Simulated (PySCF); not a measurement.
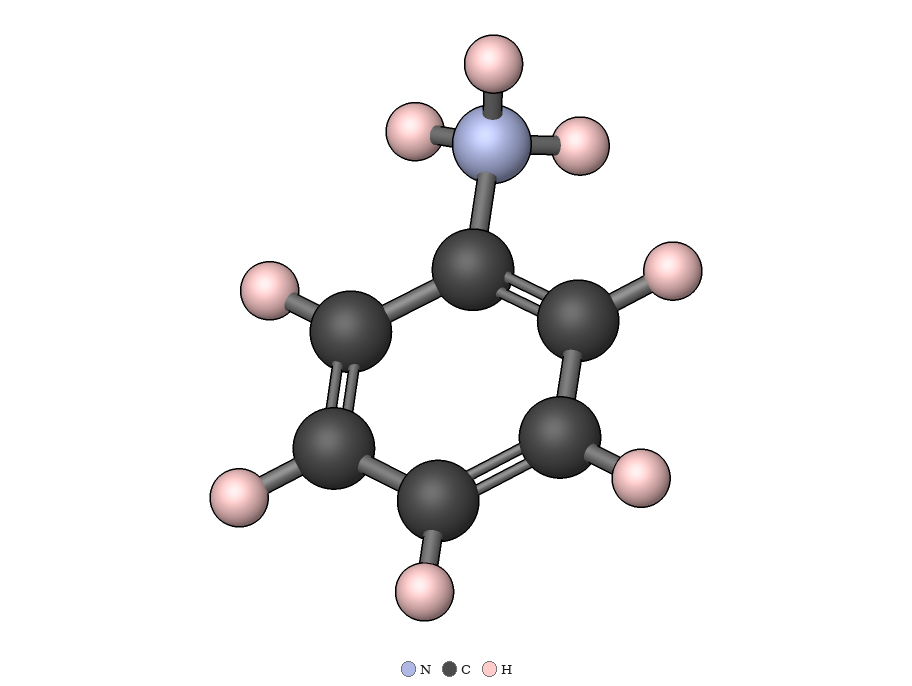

(Drawn from a calculation with PySCF.)

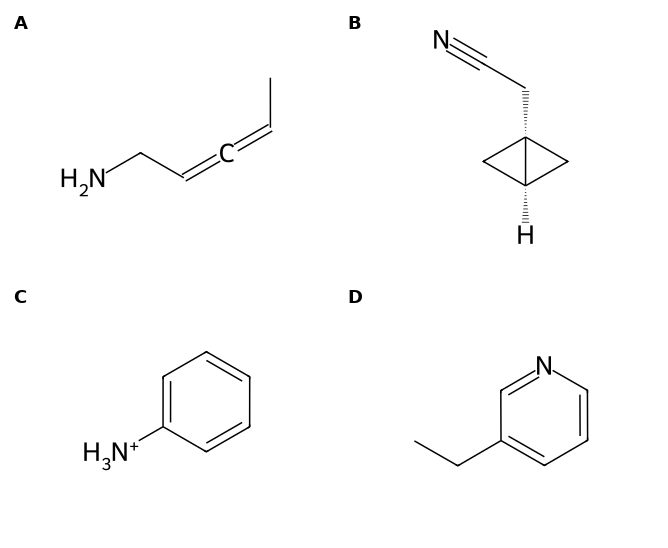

**The first picture shows one of the molecules drawn in the second. Which?**

C, `[NH3+]c1ccccc1`.

Timing: 4 timed runs behind this (inputs of 14 to 17 atoms) took 26 to 91 s of wall time each, on one thread (processor not recorded).
